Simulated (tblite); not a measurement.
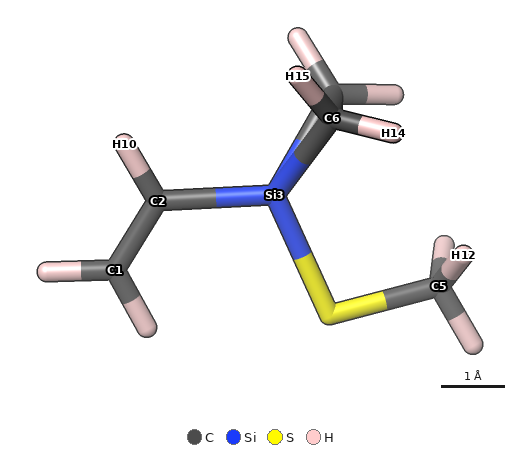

Figure 1. The structure (stick view, seen at a tilt; atoms are numbered from 1 in the order of the input). Bond lengths as drawn: C–C 1.32 to 1.54 Å, C–H 1.08 to 1.09 Å, C–S 1.82 Å, C–Si 1.86 to 1.89 Å and S–Si 2.15 Å.

## Frequency calculation, with input and output: C5H10SSi

C5H10SSi, computed with GFN2-xTB harmonic vibrations, gas phase (tblite 0.8.0).

The input:
```
{"job": {"kind": "ir", "xc": "GFN2-xTB", "basis": "xTB"}, "charge": 0, "multiplicity": 1}
C     -2.188091    -2.210754     0.014315
C     -2.039703    -0.897405    -0.066022
Si    -0.391788    -0.035696     0.053805
S      1.194284    -1.456038     0.380986
C      2.663222    -0.419888     0.102664
C     -0.249911     1.735587     0.690618
C     -0.052082     1.594374    -0.833879
H     -3.153215    -2.687532    -0.053619
H     -1.341186    -2.862968     0.153173
H     -2.906052    -0.265867    -0.203801
H      3.523633    -1.040312     0.330350
H      2.640875     0.439441     0.764336
H      2.695872    -0.106488    -0.935721
H      0.615875     2.067843     1.246943
H     -1.135612     2.273478     0.995642
H     -0.817720     2.045934    -1.447486
H      0.934599     1.838320    -1.202212
```

The first line tells a small driver script what to run in tblite; the rest is the geometry in Å.

Hardware: 1 CPU thread, shared host.

Command:
```bash
OMP_NUM_THREADS=1 python <driver script> task.json out
```

The program's output:
```
mode    cm-1     km/mol
  1      32.4      5.04
  2      80.6      0.15
  3      99.0      0.27
  4     122.2      1.82
  5     135.4      6.48
  6     162.5      0.07
  7     171.4     14.42
  8     206.0      3.66
  9     336.3      4.39
 10     440.2     25.17
 11     505.0     27.65
 12     656.6      1.43
 13     684.1     20.56
 14     684.6     40.59
 15     727.0      5.22
 16     750.9    119.42
 17     800.7     30.22
 18     866.1     80.53
 19     912.8     10.77
 20     944.8      0.25
 21     956.8      1.88
 22    1009.6     14.95
 23    1018.0     15.49
 24    1031.0     31.32
 25    1058.6      1.24
 26    1071.9     30.17
 27    1156.0      0.01
 28    1264.4      5.44
 29    1318.5      2.50
 30    1411.3      3.55
 31    1435.1      0.27
 32    1447.1      2.97
 33    1458.2      5.80
 34    1459.9      4.28
 35    1656.4      1.44
 36    3035.6      3.72
 37    3043.4      6.09
 38    3053.7     22.93
 39    3054.1     19.83
 40    3058.8      4.41
 41    3062.3     21.03
 42    3068.0     13.35
 43    3083.7     67.53
 44    3084.7     22.25
 45    3112.9     56.08
```

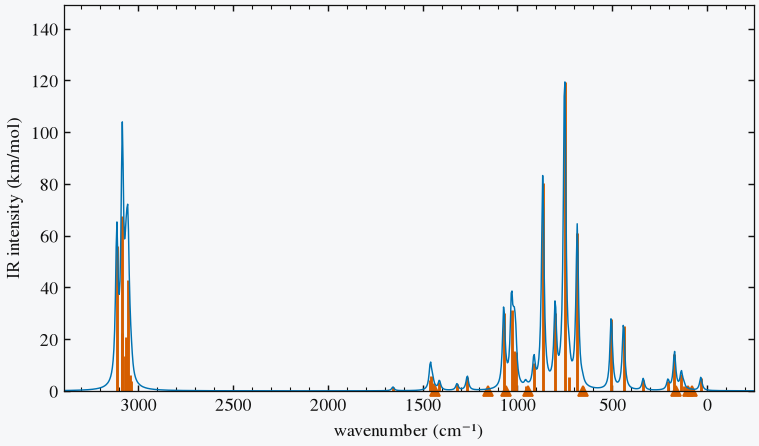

Figure 2. Harmonic infrared spectrum, unscaled: sticks (degenerate modes added up, dark ones marked on the axis) with a Lorentzian envelope of 16 cm⁻¹ full width, scaled to the tallest stick. 45 modes from 32 to 3113 cm⁻¹, none imaginary. The strongest line is at 751 cm⁻¹ (119 km/mol).

Results in brief:

- outcome: converged
- total energy: −562.9240 eV
- zero-point energy: 83.9570 kcal/mol
- wall time: 2 s
- peak memory: 0.18 GiB

Hardware used: one thread of Intel Xeon at 2.5 GHz. The machine was shared with other jobs.
